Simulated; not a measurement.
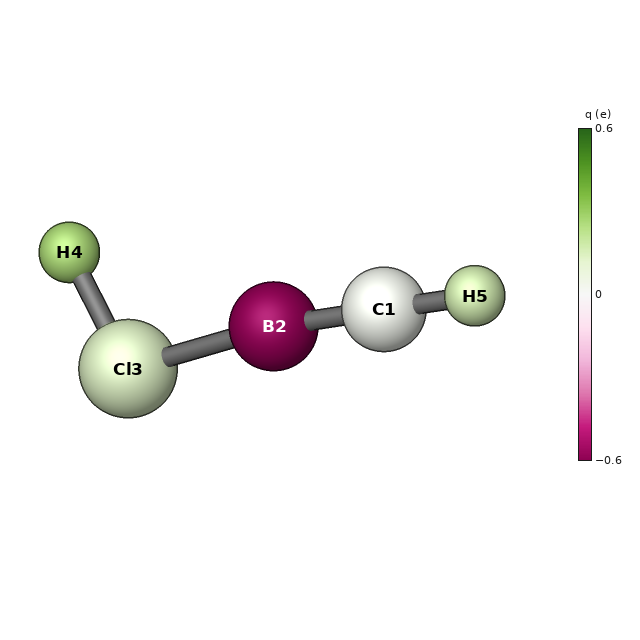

Atoms are coloured by their Mulliken charges. The geometry was computed by an optimisation with PBE0-D4/def2-TZVP. No frequency run is at hand to confirm it as a minimum. Properties computed with RKS PBE0-D4/def2-TZVP.

Which atom carries the highest charge (most positive or least negative)?

Answer. H4 (0.26 e).

And the lowest?

Answer. B2 (−0.58 e).

List the Mulliken charges.

```csv
atom,value (e)
C1,0.02
B2,−0.58
Cl3,0.13
H4,0.26
H5,0.17
```

Mulliken values depend strongly on the basis set and can even reverse the polarity of a bond.

The PBE0-D4/def2-TZVP run behind this (5 atoms in its input) took 18 s on 2 threads of Arm Neoverse N1. The host was shared with other jobs. The program was a development build.
